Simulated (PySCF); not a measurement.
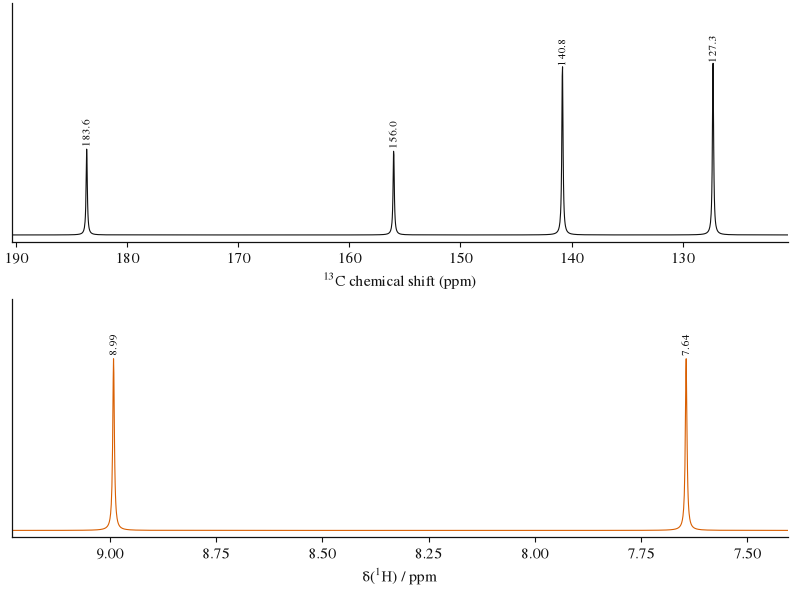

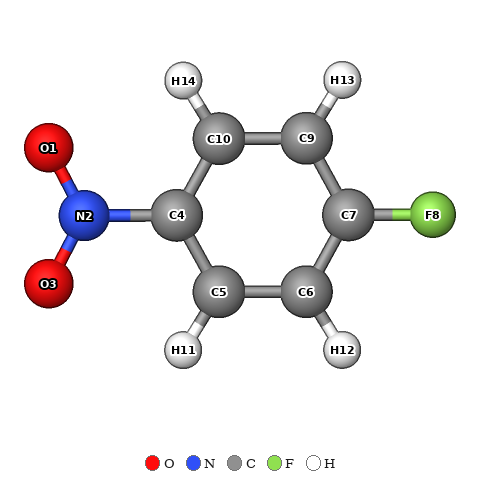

Spectrum and numbered structure of C₆H₄FNO₂, SMILES O=[N+]([O-])c1ccc(F)cc1. GIAO shifts, ωB97X-D/pcSseg-2 (IEF-PCM chloroform), PySCF, at a PBE0-D3(BJ)/def2-TZVP geometry (no frequency check), against TMS for ¹³C and TMS for ¹H computed at the same level. fully decoupled, line heights follow the number of nuclei, widths are arbitrary (no quadrupolar broadening); values of one conformer, averaged over methyl-type rotors and exact or near symmetry; other conformers aren't averaged in.

**Which atoms give which ¹³C line?**

```csv
δ (ppm),nuclei,atoms
183.6,1,C7
156.0,1,C4
140.8,2,"C5, C10"
127.3,2,"C6, C9"
```

**Assign the ¹H signals to the numbered atoms.**

| δ (ppm) | nuclei | atoms |
| --- | --- | --- |
| 8.99 | 2 | H11, H14 |
| 7.64 | 2 | H12, H13 |

The wB97X-D/pcSseg-2 NMR shielding run behind this (14 atoms in its input) took 43 s of wall time on 2 threads of AMD EPYC 9R45, with a peak memory of 2.8 GiB. The host was shared with other jobs.
